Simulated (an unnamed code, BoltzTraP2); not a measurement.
# Carriers in SrTlI3 (invented, perovskite type), part 2 of 3

How do electrons and holes move in SrTlI3 (invented, perovskite type)? Find the band edges, their curvature and the transport coefficients against doping.

unnamed code; DFT PBEsol, scalar-relativistic, plane waves, PAW.

So far, gap on the ground-state mesh (eV): step 2 (a first look on a coarse mesh) 2.40; step 3 (relaxing cell and atoms, smearing width 0.02 eV) 2.47. The relaxed cell has a = 6.262 Å (conventional setting).

## Step 6: Bands over the whole zone

Transport needs the bands over the whole zone. They are solved at fixed density on 8×8×8 points, with empty bands.

Contents of input.yaml:

```yaml
crystal:
  lattice:
    - [6.2620206224, 0.0, 0.0]
    - [0.0, 6.2620206224, 0.0]
    - [0.0, 0.0, 6.2620206224]
  atoms:
    - { symbol: Tl, position: [0.0, 0.0, 0.0] }
    - { symbol: Sr, position: [0.5, 0.5, 0.5] }
    - { symbol: I, position: [0.5, 0.5, 0.0] }
    - { symbol: I, position: [0.5, 0.0, 0.5] }
    - { symbol: I, position: [0.0, 0.5, 0.5] }
kpoints:
  mp_grid: { grid: [6, 6, 6] }
  band_path:
    path:
      - [[0.0, 0.0, 0.0], [0.0, 0.5, 0.0], [0.5, 0.5, 0.0], [0.0, 0.0, 0.0], [0.5, 0.5, 0.5], [0.0, 0.5, 0.0]]
      - [[0.5, 0.5, 0.5], [0.5, 0.5, 0.0]]
    npoints: 8
hamiltonian:
  xc: pbesol
scf:
  occupations: { method: gaussian, width: 0.01 }
  n_extra_bands: 11
output:
  eigenvalues: true
  boltztrap: { nscf_kmesh: [8, 8, 8] }
checkpoint:
  read: start.run
  write: ck
  compress: false
  write_wavefunctions: false
  write_every: 100000
```

Started as:

```bash
$ dft run input.yaml --threads 4 --pin off --max-ram 9216MiB --backend cpu --events-out ev --progress --plain --runs-dir out
```

Numbers of over 12 decimals in the logs are rounded to 6 here.

Output:

```text
Warning: checkpoint.read: basis.xc_grid differs: saved 2, current 1 (points along each axis for each point of the dense box; where the key is left out runs that use forces, runs that use the stress, dielectric runs by a finite field, finite-displacement phonons, runs of phonons.displacement_patterns under a GGA or a meta-GGA, phonons by method: dfpt, dielectric runs by the response, runs on support functions, runs on [...]
[...]
Crystal: 5 atoms, lattice volume = 245.552 Å³
Basis set: ecut = 420 eV, 4801 PW (Γ)
Bands: 48, of which v1, the nominal top of the filled ones, is band 37 counted from 1 (36 counted from 0)
Symmetry: 48 space group operations
[...]
k-points: 20 of 216
[...]
SCF iter   3: F=-37090.094494 eV  HF=-37090.094494 eV  |F-HF|=1.34e-9  |Δ(HF+E_count)|=  6.98e-10  Δρ=5.57e-7  dr2=1.01e-9  ethr=3.00e-12  ⟨swp⟩=1.9  Hψ=2198  notcnv=0
SCF 1 converged in 3 iterations: F = -37090.094494 eV  dr2 = 1.01e-9
[...]
NSCF: frozen V_eff on 50 k-points
[...]
SCF converged after 3 iterations
Free energy (F): -37090.094494 eV
[...]
Internal energy: -37090.094494 eV  (E = F + TS)
E sigma→0 (E₀):  -37090.094494 eV
Fermi energy:    4.317672 eV
[...]
--- Band table (eV; the first three rows and the last of 20) ---
  k-point 0: bands = [... 33 lower, 2.4995, 2.7626, 2.7626, 2.7626, 6.7415, 6.7415, 6.7415, 7.1245, ... 7 higher]
  k-point 1: bands = [... 33 lower, 2.4676, 2.5449, 2.7261, 2.7261, 6.3214, 6.6141, 6.6141, 7.1483, ... 7 higher]
  k-point 2: bands = [... 33 lower, 2.2860, 2.4060, 2.7096, 2.7096, 5.7726, 6.4247, 6.4247, 7.1986, ... 7 higher]
  k-point 19: bands = [... 33 lower, 1.6424, 3.0827, 3.0827, 3.0827, 6.6938, 6.6938, 6.6938, 8.8202, ... 7 higher]
```

Elapsed: 7.1 s, on 4 threads of Intel Xeon 6975P-C (Granite Rapids), shared host; peak memory 0.72 GiB.

This step gave:

```yaml
free_energy: -37090.0945 eV
```

Electronic bands along the path, in eV, zero at the Fermi level of the run; v1 is the highest filled band, c1 the lowest empty one:

| point | v4 | v3 | v2 | v1 | c1 | c2 | c3 | c4 |
| --- | --- | --- | --- | --- | --- | --- | --- | --- |
| Γ | -1.82 | -1.55 | -1.55 | -1.55 | 2.42 | 2.42 | 2.42 | 2.81 |
| X | -2.08 | -1.94 | -1.60 | -1.60 | 1.24 | 2.02 | 2.02 | 2.91 |
| M | -2.27 | -2.18 | -2.18 | -1.24 | 1.57 | 1.96 | 1.96 | 4.25 |
| Γ | -1.82 | -1.55 | -1.55 | -1.55 | 2.42 | 2.42 | 2.42 | 2.81 |
| R | -2.67 | -1.24 | -1.24 | -1.24 | 2.38 | 2.38 | 2.38 | 4.50 |
| X | -2.08 | -1.94 | -1.60 | -1.60 | 1.24 | 2.02 | 2.02 | 2.91 |
| jump to R | -2.67 | -1.24 | -1.24 | -1.24 | 2.38 | 2.38 | 2.38 | 4.50 |
| M | -2.27 | -2.18 | -2.18 | -1.24 | 1.57 | 1.96 | 1.96 | 4.25 |

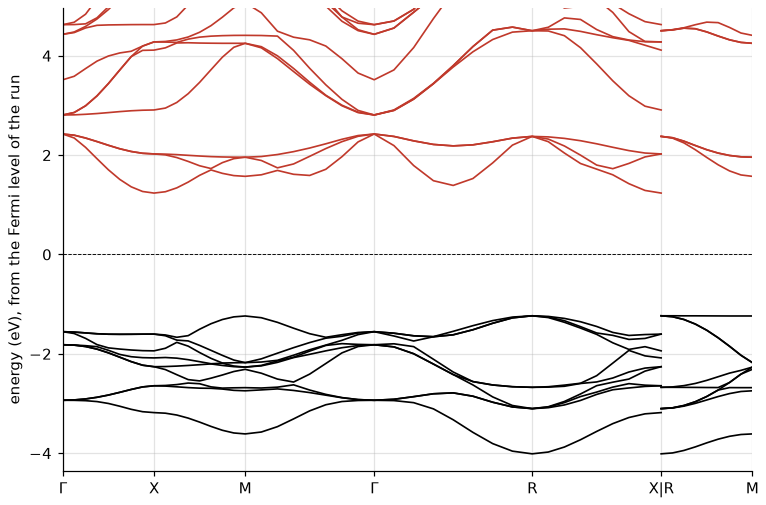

Electronic bands along the path; lines of filled and empty bands in two colours.

The path shows an indirect gap of 2.47 eV (valence top at R, conduction bottom at X). The least direct gap is 2.81 eV.

## Step 7: Locating the extrema

An extremum need not lie on a mesh point. Small steps around each candidate give slope and curvature, and a Newton step moves towards the true extremum.

input.yaml, the sections that differ from step 6:

```yaml
kpoints:
  mp_grid: { grid: [6, 6, 6] }
output:
  eigenvalues: true
  eigenstates:
    kpoints:
      - [0.25, 0.25, 0.25]
      - [0.3125, 0.25, 0.25]
      - [0.25, 0.3125, 0.25]
      - [0.25, 0.25, 0.3125]
      - [0.294194174, 0.294194174, 0.25]
      - [0.294194174, 0.205805826, 0.25]
      - [0.294194174, 0.25, 0.294194174]
      - [0.294194174, 0.25, 0.205805826]
      - [0.25, 0.294194174, 0.294194174]
      - [0.25, 0.294194174, 0.205805826]
      - [0.1875, 0.25, 0.25]
      - [0.25, 0.1875, 0.25]
      - [0.25, 0.25, 0.1875]
      - [0.205805826, 0.205805826, 0.25]
      - [0.205805826, 0.294194174, 0.25]
      - [0.205805826, 0.25, 0.205805826]
      - [0.205805826, 0.25, 0.294194174]
      - [0.25, 0.205805826, 0.205805826]
      - [0.25, 0.205805826, 0.294194174]
# crystal, hamiltonian, scf, checkpoint: as in step 6
```

Output:

```text
[...]
Crystal: 5 atoms, lattice volume = 245.552 Å³
Basis set: ecut = 420 eV, 4801 PW (Γ)
Bands: 48, of which v1, the nominal top of the filled ones, is band 37 counted from 1 (36 counted from 0)
Symmetry: 48 space group operations
[...]
k-points: 20 of 216
[...]
SCF iter   3: F=-37090.094494 eV  HF=-37090.094494 eV  |F-HF|=1.34e-9  |Δ(HF+E_count)|=  6.98e-10  Δρ=5.57e-7  dr2=1.01e-9  ethr=3.00e-12  ⟨swp⟩=1.9  Hψ=2198  notcnv=0
SCF 1 converged in 3 iterations: F = -37090.094494 eV  dr2 = 1.01e-9
[...]
SCF converged after 3 iterations
Free energy (F): -37090.094494 eV
[...]
Internal energy: -37090.094494 eV  (E = F + TS)
E sigma→0 (E₀):  -37090.094494 eV
Fermi energy:    4.317672 eV
[...]
--- Band table (eV; the first three rows and the last of 20) ---
  k-point 0: bands = [... 33 lower, 2.4995, 2.7626, 2.7626, 2.7626, 6.7415, 6.7415, 6.7415, 7.1245, ... 7 higher]
  k-point 1: bands = [... 33 lower, 2.4676, 2.5449, 2.7261, 2.7261, 6.3214, 6.6141, 6.6141, 7.1483, ... 7 higher]
  k-point 2: bands = [... 33 lower, 2.2860, 2.4060, 2.7096, 2.7096, 5.7726, 6.4247, 6.4247, 7.1986, ... 7 higher]
  k-point 19: bands = [... 33 lower, 1.6424, 3.0827, 3.0827, 3.0827, 6.6938, 6.6938, 6.6938, 8.8202, ... 7 higher]
```

Elapsed: 4.2 s, on 4 threads; peak memory 0.71 GiB; 15 s of CPU time.

## Step 8: Search between mesh points

input.yaml, the sections that differ from step 7:

```yaml
output:
  eigenvalues: true
  eigenstates:
    kpoints:
      - [0.242948987, 0.242948987, 0.242948987]
      - [0.26378232, 0.242948987, 0.242948987]
      - [0.242948987, 0.26378232, 0.242948987]
      - [0.242948987, 0.242948987, 0.26378232]
      - [0.257680378, 0.257680378, 0.242948987]
      - [0.257680378, 0.228217595, 0.242948987]
      - [0.257680378, 0.242948987, 0.257680378]
      - [0.257680378, 0.242948987, 0.228217595]
      - [0.242948987, 0.257680378, 0.257680378]
      - [0.242948987, 0.257680378, 0.228217595]
      - [0.222115653, 0.242948987, 0.242948987]
      - [0.242948987, 0.222115653, 0.242948987]
      - [0.242948987, 0.242948987, 0.222115653]
      - [0.228217595, 0.228217595, 0.242948987]
      - [0.228217595, 0.257680378, 0.242948987]
      - [0.228217595, 0.242948987, 0.228217595]
      - [0.228217595, 0.242948987, 0.257680378]
      - [0.242948987, 0.228217595, 0.228217595]
      - [0.242948987, 0.228217595, 0.257680378]
# crystal, kpoints, hamiltonian, scf, checkpoint: as in step 7
```

Output:

```text
[...]
Crystal: 5 atoms, lattice volume = 245.552 Å³
Basis set: ecut = 420 eV, 4801 PW (Γ)
Bands: 48, of which v1, the nominal top of the filled ones, is band 37 counted from 1 (36 counted from 0)
Symmetry: 48 space group operations
[...]
k-points: 20 of 216
[...]
--- Band table (eV; the first three rows and the last of 20) ---
  k-point 0: bands = [... 33 lower, 2.4995, 2.7626, 2.7626, 2.7626, 6.7415, 6.7415, 6.7415, 7.1245, ... 7 higher]
  k-point 1: bands = [... 33 lower, 2.4676, 2.5449, 2.7261, 2.7261, 6.3214, 6.6141, 6.6141, 7.1483, ... 7 higher]
  k-point 2: bands = [... 33 lower, 2.2860, 2.4060, 2.7096, 2.7096, 5.7726, 6.4247, 6.4247, 7.1986, ... 7 higher]
  k-point 19: bands = [... 33 lower, 1.6424, 3.0827, 3.0827, 3.0827, 6.6938, 6.6938, 6.6938, 8.8202, ... 7 higher]
[key lines of the parts left out:]
SCF converged after 3 iterations
Free energy (F): -37090.094494 eV
Fermi energy:    4.317672 eV
```

Elapsed: 4 s, on 4 threads; peak memory 0.72 GiB; 14 s of CPU time.

## Step 9: Curvature at the band edges

The curvature is taken from levels at small steps around each extremum, in 13 directions and at two step lengths.

input.yaml, the sections that differ from step 8:

```yaml
output:
  eigenvalues: true
  eigenstates:
    kpoints:
      - [0.0, 0.0, -0.5]
      - [0.007973052, 0.0, -0.5]
      - [0.0, 0.007973052, -0.5]
      - [0.0, 0.0, -0.492026948]
      - [0.005637799, 0.005637799, -0.5]
      - [0.005637799, -0.005637799, -0.5]
      - [0.005637799, 0.0, -0.494362201]
      - [0.005637799, 0.0, -0.505637799]
      [... 257 more points cut here ...]
# crystal, kpoints, hamiltonian, scf, checkpoint: as in step 8
```

Output:

```text
[...]
Crystal: 5 atoms, lattice volume = 245.552 Å³
Basis set: ecut = 420 eV, 4801 PW (Γ)
Bands: 48, of which v1, the nominal top of the filled ones, is band 37 counted from 1 (36 counted from 0)
Symmetry: 48 space group operations
[...]
k-points: 20 of 216
[...]
SCF iter   3: F=-37090.094494 eV  HF=-37090.094494 eV  |F-HF|=1.34e-9  |Δ(HF+E_count)|=  6.98e-10  Δρ=5.57e-7  dr2=1.01e-9  ethr=3.00e-12  ⟨swp⟩=1.9  Hψ=2198  notcnv=0
SCF 1 converged in 3 iterations: F = -37090.094494 eV  dr2 = 1.01e-9
[...]
SCF converged after 3 iterations
Free energy (F): -37090.094494 eV
[...]
Internal energy: -37090.094494 eV  (E = F + TS)
E sigma→0 (E₀):  -37090.094494 eV
Fermi energy:    4.317672 eV
[...]
--- Band table (eV; the first three rows and the last of 20) ---
  k-point 0: bands = [... 33 lower, 2.4995, 2.7626, 2.7626, 2.7626, 6.7415, 6.7415, 6.7415, 7.1245, ... 7 higher]
  k-point 1: bands = [... 33 lower, 2.4676, 2.5449, 2.7261, 2.7261, 6.3214, 6.6141, 6.6141, 7.1483, ... 7 higher]
  k-point 2: bands = [... 33 lower, 2.2860, 2.4060, 2.7096, 2.7096, 5.7726, 6.4247, 6.4247, 7.1986, ... 7 higher]
  k-point 19: bands = [... 33 lower, 1.6424, 3.0827, 3.0827, 3.0827, 6.6938, 6.6938, 6.6938, 8.8202, ... 7 higher]
```

Wall time 24 s (4 threads); peak memory 1.7 GiB.

Numbers from this step:

```
gap                             : 2.47 eV
least direct gap at the extrema : 2.811 eV
```

Principal masses from central differences at 0.008 and 0.03 1/Å; none where several bands meet, where no mass tensor could be fitted or where the gap at the point is too small for a parabola. Band extrema:

| band | point | k1 | k2 | k3 | valleys in the zone | degeneracy | E - E_VBM (eV) | direct gap there (eV) | m1 (m_e) | m2 (m_e) | m3 (m_e) | DOS mass of one valley (m_e) | conductivity mass (m_e) | non-parabolicity (1/eV) |
| --- | --- | --- | --- | --- | --- | --- | --- | --- | --- | --- | --- | --- | --- | --- |
| conduction | X | 0 | 0 | -0.5 | 3 | 1 | 2.47 | 2.839 | 0.464 | 0.537 | 0.537 | 0.512 | 0.51 | - |
| conduction | Γ-R 0.49 | 0.2432 | 0.2432 | 0.2432 | 8 | 1 | 2.623 | 2.948 | 0.37 | 0.881 | 0.881 | 0.66 | 0.603 | - |
| conduction | M | 0 | -0.5 | -0.5 | 3 | 1 | 2.807 | 2.811 | 0.531 | 0.964 | 0.964 | 0.79 | 0.758 | - |
| valence | R | -0.5 | -0.5 | -0.5 | 1 | 3 | 0 | 3.611 | - | - | - | - | - | - |
| valence | Γ | 0 | 0 | 0 | 1 | 3 | -0.3201 | 3.979 | - | - | - | - | - | - |

Cartesian directions of the cell. Directional masses, by row:

| band | point | branch from the edge | offset from the edge (eV) | m along 100 (m_e) | m along 010 (m_e) | m along 001 (m_e) | m along 110 (m_e) | m along 101 (m_e) | m along 011 (m_e) | m along 111 (m_e) |
| --- | --- | --- | --- | --- | --- | --- | --- | --- | --- | --- |
| conduction | X | 1 | 0 | 0.537 | 0.537 | 0.464 | 0.537 | 0.498 | 0.498 | 0.511 |
| conduction | Γ-R 0.49 | 1 | 0 | 0.601 | 0.601 | 0.601 | 0.458 | 0.458 | 0.458 | 0.37 |
| conduction | M | 1 | 0 | 0.527 | 0.959 | 0.959 | 0.687 | 0.687 | 0.959 | 0.76 |
| valence | R | 1 | 0 | - | - | - | 2.27 | 2.27 | 2.27 | 1.72 |
| valence | R | 2 | 0 | 0.797 | 0.797 | 0.797 | 1.21 | 1.21 | 1.21 | 1.03 |
| valence | R | 3 | 0 | 0.797 | 0.797 | 0.797 | 0.8 | 0.8 | 0.8 | 1.03 |
| valence | Γ | 1 | 0 | 1.93 | 1.93 | 1.93 | 1.9 | 1.9 | 1.9 | 1.28 |
| valence | Γ | 2 | 0 | 1.93 | 1.93 | 1.93 | 1.09 | 1.09 | 1.09 | 1.28 |
| valence | Γ | 3 | 0 | 0.39 | 0.39 | 0.39 | 0.462 | 0.462 | 0.462 | 0.491 |

Band alignment, in eV, zero at the valence-band maximum:

|  | energy (eV) |
| --- | --- |
| conduction X | 2.47 |
| conduction Γ-R 0.49 | 2.62 |
| conduction M | 2.81 |
| valence R | 0.00 |
| valence R | 0.00 |
| valence R | 0.00 |
| valence Γ | -0.32 |
| valence Γ | -0.32 |
| valence Γ | -0.32 |

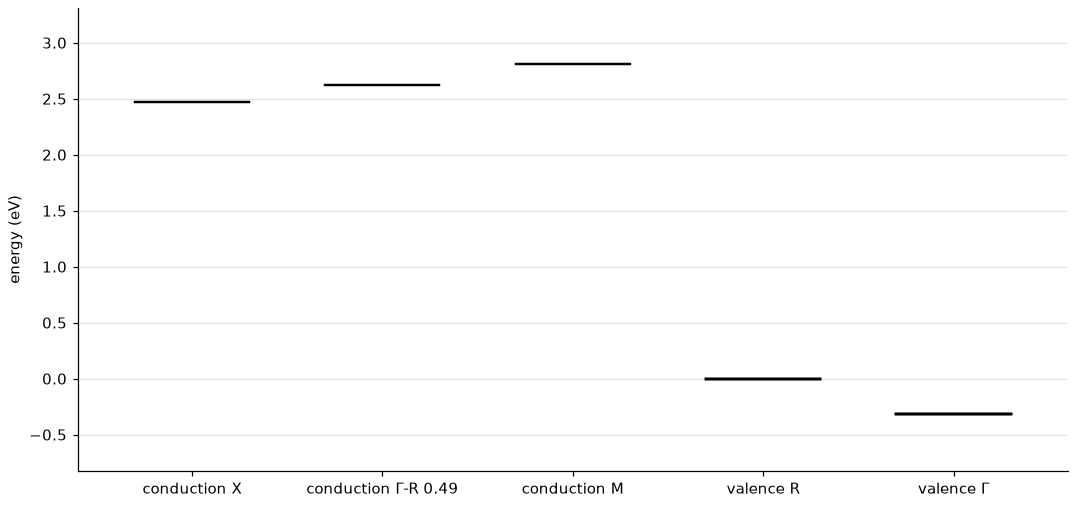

Band alignment.

The refined gap is 2.470 eV, within a few meV of the value on the ground-state mesh. The valence top is threefold here, which spin–orbit coupling would split.

[end of part 2 of 3]

[Launcher and loader lines and one remark on files are left out of these logs.]

[Logs are printed without paths, hosts, clocks, repeated set-up lines and the standing remarks that a program may print on its own settings, such as how far it seeks lower states.]

[Hosts, paths, dates, database ids (printed as entryN), source tags and the programs' standing remarks are cut or masked in the printed files.]
